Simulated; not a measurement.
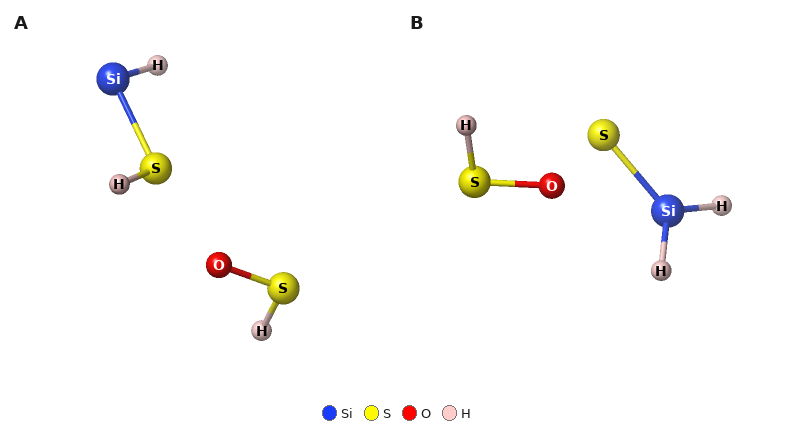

2 stationary structures of one formula. The species has charge +1 and is a spin singlet. Geometries: PBE-D4/def2-SVP. Electronic energies: PBE-D4/def2-SVP, without zero-point energy. No frequency run is at hand to confirm each as a minimum. Each is one conformer, not always the lowest.

Question: Rank them by energy, lowest first.

Answer: B is lowest (C1); A lies 14.3 kcal/mol above it (C1).

Of two timed runs behind this (inputs of 7 atoms), the shorter took 24 s of wall time and the longer 61 s, on 2 threads of Arm Neoverse V2. The hosts were shared, and the program was a development build.
